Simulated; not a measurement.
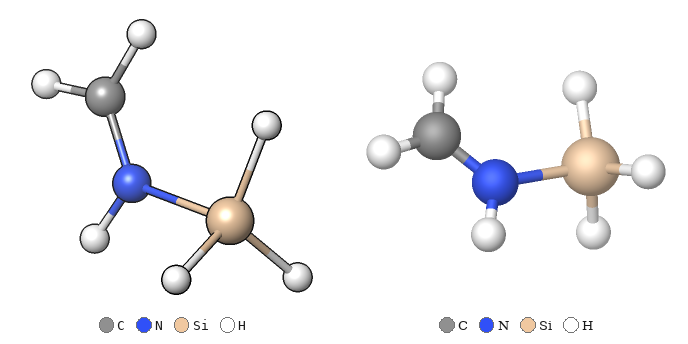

The picture comes from a calculation with the program.

The same structure drawn twice, from different directions.

Charge +1, singlet.

What does the picture show?

Formula CH₆NSi⁺. The point group is Cs. Coordination: 1 C trigonal planar; 1 N trigonal planar; 1 Si tetrahedral.

Cost: the run behind this (9 atoms in its input) took 21 s of wall time on 2 threads of Arm Neoverse V1. The host was shared, and the program was a development build.
